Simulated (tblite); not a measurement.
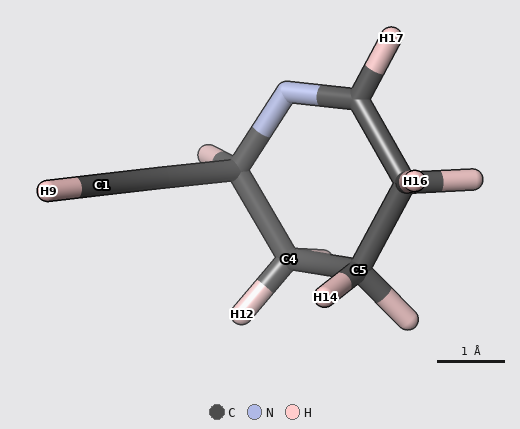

The structure as given in the input (stick view, seen at a tilt; atoms are numbered from 1 in the order of the input). Bond lengths as drawn: C–C 1.20 to 1.54 Å, C–H 1.05 to 1.10 Å and C–N 1.25 to 1.44 Å.

Saddle-point search of C7H9N

The run: saddle-point search of C7H9N, SMILES C#C[C@@H]1CCCC=N1. Method and program: GFN2-xTB saddle search (eigenvector following) and harmonic vibrations, gas phase (tblite 0.8.0).

## The program's output
```
step      E/eV     max force
  0    -609.79238   0.6417
  1    -609.82371   0.2389
  2    -609.83262   0.1838
  3    -609.83209   0.2110
  4    -609.82959   0.1967
  5    -609.82641   0.2666
  6    -609.82965   0.1581
  7    -609.83058   0.1854
  8    -609.83143   0.1639
  9    -609.83062   0.1905
 10    -609.82839   0.2585
 11    -609.82547   0.1134
 12    -609.82026   0.1651
 13    -609.81925   0.0756
 14    -609.81330   0.2287
 15    -609.81833   0.0606
 16    -609.81651   0.0278
 17    -609.81385   0.0868
 18    -609.81611   0.0090
 19    -609.81537   0.0136
 20    -609.81395   0.0262
 21    -609.81330   0.0098
 22    -609.81145   0.0430
 23    -609.81259   0.0099
 24    -609.81189   0.0136
 25    -609.81122   0.0136
 26    -609.81032   0.0127
 27    -609.80910   0.0326
 28    -609.80984   0.0082
 29    -609.80919   0.0127
 30    -609.80858   0.0144
 31    -609.80801   0.0092
 32    -609.80727   0.0201
 33    -609.80661   0.0233
 34    -609.80605   0.0233
 35    -609.80558   0.0224
 36    -609.80506   0.0220
 37    -609.80436   0.0691
 38    -609.80487   0.0067
 39    -609.80462   0.0224
 40    -609.80477   0.0041
lowest wavenumbers (cm-1): -44.8 127.1 152.6 217.9 345.0 412.4
```

## Trajectory as extended XYZ (Å, eV, eV/Å), 12 frames, from step=0 to step=40
```
17
Properties=species:S:1:pos:R:3:forces:R:3 step=0 energy=-609.79238
C     2.9222    0.6588    0.5272   -0.0130   0.0000  -0.0060
C     1.9340   -0.0083    0.6279    0.0120   0.0130  -0.0060
C     0.7089   -0.7942    0.7331    0.3080   0.1570  -0.1420
C     0.1426   -1.0834   -0.6717   -0.5060  -0.3260   0.2110
C    -0.7371    0.0364   -1.2386    0.5170   0.3800   0.0090
C    -1.5777    0.7736   -0.1881   -0.2520  -0.2440  -0.0500
C    -1.1207    0.5812    1.2234   -0.0080  -0.0140   0.0080
N    -0.1659   -0.1071    1.6510    0.0000  -0.0140  -0.0040
H     3.8033    1.2221    0.4420   -0.0150   0.0050  -0.0020
H     0.9762   -1.7448    1.2176   -0.0130   0.0030  -0.0030
H    -0.4609   -1.9932   -0.5894   -0.0160  -0.0050  -0.0050
H     0.9654   -1.2905   -1.3560   -0.0080   0.0000   0.0000
H    -1.3797   -0.3747   -2.0174   -0.0070   0.0090  -0.0100
H    -0.0754    0.7664   -1.7142   -0.0010   0.0100  -0.0100
H    -2.6180    0.4283   -0.2224    0.0100   0.0190  -0.0080
H    -1.5978    1.8447   -0.4018    0.0000  -0.0080   0.0110
H    -1.7193    1.0844    1.9774   -0.0040   0.0130   0.0050
17
Properties=species:S:1:pos:R:3:forces:R:3 step=3 energy=-609.83209
C     2.8400    0.7913    0.5216   -0.0870  -0.0520  -0.0210
C     1.8924    0.0595    0.5577    0.0630   0.0480  -0.0130
C     0.7359   -0.8151    0.6987    0.0450   0.0170   0.0250
C     0.0735   -1.1556   -0.6457   -0.0220  -0.0010   0.0070
C    -0.6997    0.0231   -1.2423    0.0250   0.0560   0.0010
C    -1.4936    0.8198   -0.1921   -0.0900   0.0430   0.0190
C    -1.1258    0.4919    1.2269   -0.0510   0.0340  -0.0450
N    -0.1768   -0.2097    1.6491    0.0090   0.0010  -0.0440
H     3.6838    1.4148    0.4750   -0.0510  -0.0130  -0.0380
H     1.0920   -1.7451    1.1688   -0.0060   0.0190   0.0010
H    -0.6056   -1.9937   -0.4721   -0.0440   0.0180   0.0210
H     0.8407   -1.4788   -1.3518   -0.0250  -0.0410   0.0040
H    -1.3881   -0.3669   -1.9971    0.0650   0.0660  -0.0220
H     0.0027    0.6866   -1.7517    0.0260   0.0060   0.0760
H    -2.5749    0.6555   -0.3022    0.1840  -0.0010   0.0150
H    -1.3253    1.8982   -0.3302   -0.0490  -0.2020   0.0360
H    -1.7713    0.9241    1.9874    0.0080   0.0030  -0.0210
17
Properties=species:S:1:pos:R:3:forces:R:3 step=7 energy=-609.83058
C     2.6789    0.9192    0.4621   -0.0890  -0.0670  -0.0130
C     1.8044    0.1042    0.5398    0.0860   0.0680  -0.0080
C     0.7264   -0.8586    0.7074    0.0170   0.0090   0.0160
C     0.0513   -1.2107   -0.6273   -0.0110   0.0050   0.0080
C    -0.6688   -0.0046   -1.2342   -0.0020   0.0280   0.0040
C    -1.3543    0.8817   -0.1747   -0.0600   0.0740   0.0210
C    -1.1492    0.4047    1.2345   -0.0240   0.0350  -0.0380
N    -0.2385   -0.3442    1.6639   -0.0030   0.0110  -0.0410
H     3.4619    1.6139    0.3798   -0.0390  -0.0150  -0.0210
H     1.1550   -1.7663    1.1567   -0.0040   0.0090   0.0000
H    -0.6647   -2.0111   -0.4253   -0.0240   0.0080   0.0090
H     0.7974   -1.5862   -1.3293   -0.0120  -0.0200   0.0020
H    -1.4183   -0.3702   -1.9401    0.0430   0.0370  -0.0150
H     0.0498    0.5917   -1.7992    0.0240   0.0090   0.0440
H    -2.4313    0.9661   -0.3660    0.1600  -0.0260   0.0310
H    -0.9421    1.9005   -0.2206   -0.0780  -0.1670   0.0200
H    -1.8578    0.7699    1.9724    0.0160   0.0010  -0.0190
17
Properties=species:S:1:pos:R:3:forces:R:3 step=10 energy=-609.82839
C     2.5232    1.0160    0.4134   -0.1460  -0.1580   0.0110
C     1.7281    0.1259    0.5307    0.1910   0.1730  -0.0200
C     0.7124   -0.8985    0.7162    0.0220   0.0160   0.0070
C     0.0355   -1.2538   -0.6174   -0.0070   0.0080   0.0060
C    -0.6402   -0.0225   -1.2251   -0.0260   0.0330  -0.0030
C    -1.2289    0.9227   -0.1538   -0.0420   0.0220   0.0030
C    -1.1543    0.3577    1.2345    0.0100  -0.0010  -0.0120
N    -0.2864   -0.4409    1.6683   -0.0340   0.0490  -0.0530
H     3.2427    1.7731    0.3012   -0.0370  -0.0450  -0.0030
H     1.1857   -1.7877    1.1541    0.0010   0.0060   0.0000
H    -0.7071   -2.0277   -0.4077   -0.0050   0.0070   0.0040
H     0.7697   -1.6608   -1.3138   -0.0040  -0.0030   0.0010
H    -1.4386   -0.3553   -1.8927    0.0410   0.0290   0.0060
H     0.0881    0.5230   -1.8283   -0.0100   0.0030   0.0350
H    -2.2666    1.1809   -0.3862    0.0980  -0.0230   0.0160
H    -0.6570    1.8604   -0.1372   -0.0610  -0.1240   0.0070
H    -1.9061    0.6876    1.9437    0.0090   0.0080  -0.0050
17
Properties=species:S:1:pos:R:3:forces:R:3 step=14 energy=-609.81330
C     2.4695    1.0654    0.4354    0.0110   0.0020   0.0000
C     1.6891    0.1664    0.5584   -0.0090  -0.0130   0.0050
C     0.6983   -0.8858    0.7233   -0.0100  -0.0010   0.0080
C     0.0628   -1.2544   -0.6306   -0.0120   0.0080  -0.0060
C    -0.7130   -0.0694   -1.2212   -0.0050   0.0340  -0.0180
C    -1.1301    0.9572   -0.1454    0.0080   0.1590  -0.0120
C    -1.1937    0.3313    1.2143   -0.0110   0.0630  -0.0360
N    -0.3484   -0.4899    1.6521    0.0160  -0.0140  -0.0120
H     3.1775    1.8318    0.3254    0.0020  -0.0020   0.0010
H     1.1950   -1.7633    1.1589   -0.0060   0.0030   0.0000
H    -0.6150   -2.0911   -0.4451    0.0050   0.0090  -0.0040
H     0.8369   -1.5885   -1.3223   -0.0060   0.0040   0.0020
H    -1.6064   -0.4453   -1.7256    0.0370   0.0220   0.0260
H    -0.1006    0.4380   -1.9700   -0.0250  -0.0210   0.0300
H    -2.0757    1.4450   -0.4096    0.1730  -0.1150   0.0570
H    -0.3511    1.7344   -0.0838   -0.1820  -0.1370  -0.0200
H    -1.9953    0.6181    1.8858    0.0160  -0.0020  -0.0200
17
Properties=species:S:1:pos:R:3:forces:R:3 step=18 energy=-609.81611
C     2.4915    1.0513    0.4547   -0.0020  -0.0020  -0.0020
C     1.6993    0.1608    0.5648    0.0020   0.0010  -0.0010
C     0.6989   -0.8832    0.7212    0.0000   0.0000   0.0000
C     0.0686   -1.2474   -0.6362   -0.0020  -0.0010   0.0000
C    -0.7237   -0.0717   -1.2229    0.0030   0.0010  -0.0020
C    -1.1432    0.9559   -0.1514   -0.0020  -0.0010   0.0000
C    -1.1865    0.3450    1.2140    0.0000   0.0000   0.0000
N    -0.3416   -0.4770    1.6510    0.0010   0.0000   0.0010
H     3.2084    1.8107    0.3549   -0.0010  -0.0010  -0.0030
H     1.1868   -1.7656    1.1570    0.0000   0.0000   0.0000
H    -0.5970   -2.0954   -0.4595   -0.0030   0.0030   0.0020
H     0.8491   -1.5652   -1.3284   -0.0040  -0.0030   0.0020
H    -1.6183   -0.4591   -1.7136    0.0070   0.0040  -0.0040
H    -0.1268    0.4364   -1.9817    0.0060   0.0010   0.0060
H    -2.0981    1.4154   -0.4065   -0.0040  -0.0050   0.0000
H    -0.3882    1.7473   -0.1083   -0.0050   0.0020   0.0010
H    -1.9792    0.6419    1.8907    0.0010   0.0000   0.0010
17
Properties=species:S:1:pos:R:3:forces:R:3 step=21 energy=-609.81330
C     2.4959    1.0514    0.4784   -0.0010  -0.0010  -0.0020
C     1.6978    0.1649    0.5773    0.0010   0.0000  -0.0010
C     0.6951   -0.8791    0.7206    0.0000   0.0000   0.0000
C     0.0802   -1.2411   -0.6456   -0.0020  -0.0010  -0.0010
C    -0.7526   -0.0864   -1.2211    0.0020   0.0010  -0.0020
C    -1.1282    0.9633   -0.1559   -0.0010   0.0000  -0.0010
C    -1.1887    0.3518    1.2081    0.0000  -0.0010   0.0000
N    -0.3515   -0.4782    1.6452    0.0010   0.0000   0.0000
H     3.2164    1.8086    0.3883   -0.0010   0.0000  -0.0030
H     1.1810   -1.7630    1.1557    0.0000   0.0000   0.0000
H    -0.5553   -2.1148   -0.4855   -0.0020   0.0040   0.0020
H     0.8757   -1.5219   -1.3369   -0.0040  -0.0030   0.0020
H    -1.6686   -0.4924   -1.6540    0.0080   0.0040  -0.0040
H    -0.2025    0.4092   -2.0223    0.0050   0.0010   0.0060
H    -2.0662    1.4560   -0.4116   -0.0020  -0.0040   0.0010
H    -0.3422    1.7244   -0.1202   -0.0050   0.0010   0.0010
H    -1.9863    0.6474    1.8794    0.0010  -0.0010   0.0010
17
Properties=species:S:1:pos:R:3:forces:R:3 step=25 energy=-609.81122
C     2.5007    1.0497    0.4985   -0.0010  -0.0010  -0.0020
C     1.6976    0.1666    0.5880    0.0010   0.0010  -0.0010
C     0.6919   -0.8763    0.7199    0.0000  -0.0010   0.0000
C     0.0901   -1.2350   -0.6539   -0.0020  -0.0020  -0.0030
C    -0.7763   -0.0986   -1.2188    0.0010   0.0010  -0.0050
C    -1.1176    0.9689   -0.1605    0.0000   0.0000  -0.0020
C    -1.1896    0.3590    1.2032    0.0010  -0.0010   0.0000
N    -0.3588   -0.4777    1.6406    0.0010   0.0000   0.0000
H     3.2245    1.8046    0.4165   -0.0010   0.0000  -0.0030
H     1.1748   -1.7621    1.1547    0.0010   0.0000   0.0000
H    -0.5193   -2.1297   -0.5096   -0.0010   0.0060   0.0010
H     0.8975   -1.4828   -1.3441   -0.0060  -0.0020   0.0030
H    -1.7071   -0.5196   -1.6037    0.0120   0.0060  -0.0020
H    -0.2656    0.3859   -2.0524    0.0020  -0.0020   0.0100
H    -2.0430    1.4846   -0.4165   -0.0010  -0.0040   0.0010
H    -0.3099    1.7072   -0.1329   -0.0060   0.0000   0.0010
H    -1.9898    0.6551    1.8710    0.0000  -0.0010   0.0010
17
Properties=species:S:1:pos:R:3:forces:R:3 step=29 energy=-609.80919
C     2.5069    1.0456    0.5211   -0.0010   0.0000  -0.0020
C     1.6983    0.1667    0.6004    0.0010   0.0010  -0.0010
C     0.6881   -0.8738    0.7192    0.0000  -0.0010   0.0000
C     0.1013   -1.2270   -0.6636   -0.0020  -0.0020  -0.0030
C    -0.8019   -0.1120   -1.2152    0.0010   0.0000  -0.0050
C    -1.1078    0.9746   -0.1666    0.0000   0.0000  -0.0020
C    -1.1894    0.3685    1.1980    0.0010  -0.0010   0.0000
N    -0.3661   -0.4755    1.6355    0.0000   0.0000   0.0000
H     3.2348    1.7976    0.4481   -0.0010   0.0000  -0.0020
H     1.1663   -1.7624    1.1537    0.0010   0.0000   0.0000
H    -0.4776   -2.1445   -0.5393   -0.0010   0.0060   0.0010
H     0.9210   -1.4357   -1.3523   -0.0060  -0.0020   0.0030
H    -1.7457   -0.5492   -1.5470    0.0110   0.0060  -0.0020
H    -0.3356    0.3589   -2.0821    0.0020  -0.0020   0.0100
H    -2.0212    1.5111   -0.4228    0.0000  -0.0030   0.0010
H    -0.2801    1.6904   -0.1498   -0.0050  -0.0010   0.0010
H    -1.9913    0.6669    1.8626    0.0000  -0.0010   0.0010
17
Properties=species:S:1:pos:R:3:forces:R:3 step=32 energy=-609.80727
C     2.5146    1.0392    0.5474   -0.0020  -0.0010  -0.0010
C     1.6998    0.1649    0.6149    0.0010   0.0010  -0.0010
C     0.6836   -0.8718    0.7183    0.0000  -0.0010  -0.0010
C     0.1142   -1.2170   -0.6752   -0.0030  -0.0040  -0.0060
C    -0.8307   -0.1275   -1.2102   -0.0010  -0.0010  -0.0090
C    -1.0981    0.9804   -0.1747    0.0010   0.0000  -0.0050
C    -1.1882    0.3807    1.1920    0.0010  -0.0010   0.0000
N    -0.3735   -0.4717    1.6298    0.0000   0.0010   0.0000
H     3.2470    1.7877    0.4848   -0.0010   0.0000  -0.0020
H     1.1551   -1.7641    1.1524    0.0000   0.0000   0.0000
H    -0.4282   -2.1594   -0.5762    0.0030   0.0110   0.0000
H     0.9468   -1.3782   -1.3617   -0.0100  -0.0010   0.0060
H    -1.7858   -0.5830   -1.4807    0.0180   0.0090   0.0010
H    -0.4159    0.3261   -2.1120   -0.0020  -0.0070   0.0170
H    -1.9993    1.5372   -0.4309    0.0010  -0.0030   0.0010
H    -0.2507    1.6730   -0.1717   -0.0060  -0.0020   0.0010
H    -1.9907    0.6834    1.8537    0.0000  -0.0010   0.0000
17
Properties=species:S:1:pos:R:3:forces:R:3 step=36 energy=-609.80506
C     2.5303    1.0222    0.5967   -0.0010  -0.0010  -0.0010
C     1.7054    0.1561    0.6428    0.0010   0.0010   0.0000
C     0.6752   -0.8701    0.7160    0.0010  -0.0010  -0.0020
C     0.1380   -1.1949   -0.6978   -0.0030  -0.0050  -0.0090
C    -0.8813   -0.1569   -1.1981   -0.0020  -0.0040  -0.0100
C    -1.0856    0.9894   -0.1928    0.0010  -0.0010  -0.0050
C    -1.1830    0.4067    1.1806    0.0010  -0.0010   0.0000
N    -0.3844   -0.4604    1.6195    0.0000   0.0010   0.0000
H     3.2718    1.7631    0.5536   -0.0010   0.0000  -0.0010
H     1.1297   -1.7713    1.1497    0.0000   0.0010   0.0000
H    -0.3330   -2.1787   -0.6521    0.0050   0.0140  -0.0010
H     0.9884   -1.2618   -1.3785   -0.0130   0.0000   0.0080
H    -1.8460   -0.6448   -1.3565    0.0200   0.0090   0.0010
H    -0.5623    0.2601   -2.1549   -0.0040  -0.0080   0.0180
H    -1.9695    1.5733   -0.4488    0.0010  -0.0010   0.0000
H    -0.2110    1.6463   -0.2194   -0.0040  -0.0020   0.0010
H    -1.9828    0.7217    1.8397    0.0000  -0.0010   0.0000
17
Properties=species:S:1:pos:R:3:forces:R:3 step=40 energy=-609.80477
C     2.5357    1.0157    0.6108    0.0000   0.0000   0.0000
C     1.7079    0.1520    0.6509    0.0000   0.0000   0.0000
C     0.6729   -0.8700    0.7152    0.0000   0.0000   0.0000
C     0.1446   -1.1875   -0.7043    0.0000   0.0000   0.0020
C    -0.8947   -0.1654   -1.1941    0.0010   0.0010   0.0010
C    -1.0840    0.9914   -0.1988    0.0000   0.0000   0.0010
C    -1.1809    0.4148    1.1773    0.0000   0.0000   0.0000
N    -0.3865   -0.4558    1.6167    0.0000   0.0000   0.0000
H     3.2799    1.7541    0.5732    0.0000   0.0000  -0.0010
H     1.1212   -1.7743    1.1488    0.0000   0.0000   0.0000
H    -0.3052   -2.1811   -0.6751   -0.0020  -0.0020   0.0010
H     0.9979   -1.2263   -1.3829    0.0020  -0.0010  -0.0010
H    -1.8586   -0.6622   -1.3217   -0.0020  -0.0010  -0.0010
H    -0.6022    0.2400   -2.1634    0.0020   0.0020  -0.0030
H    -1.9647    1.5799   -0.4546    0.0000   0.0000   0.0000
H    -0.2042    1.6405   -0.2346    0.0000   0.0010   0.0010
H    -1.9789    0.7343    1.8365    0.0000   0.0000   0.0000
```

This output came from the following input.

## Input file
```
{"job": {"xc": "GFN2-xTB", "basis": "xTB", "kind": "saddle"}, "charge": 0, "multiplicity": 1}
C      2.922175     0.658825     0.527241
C      1.933983    -0.008295     0.627879
C      0.708920    -0.794186     0.733063
C      0.142590    -1.083440    -0.671659
C     -0.737059     0.036421    -1.238563
C     -1.577708     0.773638    -0.188068
C     -1.120666     0.581225     1.223365
N     -0.165901    -0.107058     1.650986
H      3.803274     1.222116     0.442043
H      0.976175    -1.744769     1.217611
H     -0.460933    -1.993200    -0.589436
H      0.965373    -1.290513    -1.355985
H     -1.379674    -0.374661    -2.017401
H     -0.075376     0.766414    -1.714191
H     -2.618036     0.428338    -0.222417
H     -1.597840     1.844721    -0.401842
H     -1.719297     1.084426     1.977372
```

The first line tells a small driver script what to run in tblite; the rest is the geometry in Å.

Command:
```bash
OMP_NUM_THREADS=1 python <driver script> task.json out
```

## Results in brief

- outcome: converged
- total energy: −609.8048 eV
- point group: C1
- hardware: 1 CPU thread, shared host
- wall time: 8 s
- peak memory: 0.19 GiB

Hardware: one thread of Arm Neoverse V1. The machine was shared with other jobs.
